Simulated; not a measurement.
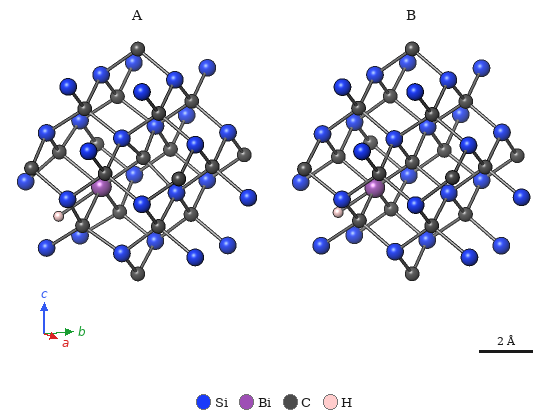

Two geometries of a defect cell of composition Si31BiC32H (cell charge +1), drawn at one scale. One is the start of a relaxation, the other its converged end. The picture is a ball-and-stick view of the atoms within 5.0 Å of the atom that moves most (axes of the cell of the calculation (origin shifted)), seen slightly off an axis.

The calculation used DFT, PBEsol, PAW, plane waves. Settings: plane-wave cutoff 420 eV; k-point mesh 1 × 1 × 1; mesh shifted by (0.25, 0.25, 0.25); collinear spin; atoms relaxed in a fixed cell; force threshold 0.03 eV/Å; at most 80 steps.

Q: Which one is relaxed?

A: Structure A is the relaxed one. After 4 geometry steps the energy has fallen by 5.388 eV per cell of the calculation. The largest force component goes from 6 to 0.017 eV/Å. The largest moves, 0.28 Å, are those of C and H atoms. Largest moves by element: C 0.28 Å, H 0.28 Å, Si 0.10 Å, Bi 0.05 Å. The lattice vectors keep their values. Near-neighbour distances that change, for instance: Bi–H 1.862 → 2.189 Å, Bi–C 1.851 → 2.144 Å, Bi–C 1.883 → 2.144 Å, Bi–C 1.911 → 2.151 Å. Among the angles between lasting bonds that change: Si–C–Bi 111.3° → 103.3°, Si–C–Si 107.0° → 114.6°, Si–C–Bi 109.8° → 102.5°.

Limits of the set-up: the cell is charged, on a uniform background, and energies carry no finite-size correction.

Cost: the PBEsol relaxation behind this (65 atoms in its input) needed 43 s of wall time on 7 threads of Arm Neoverse V2. The host was shared, and the program was a development build.
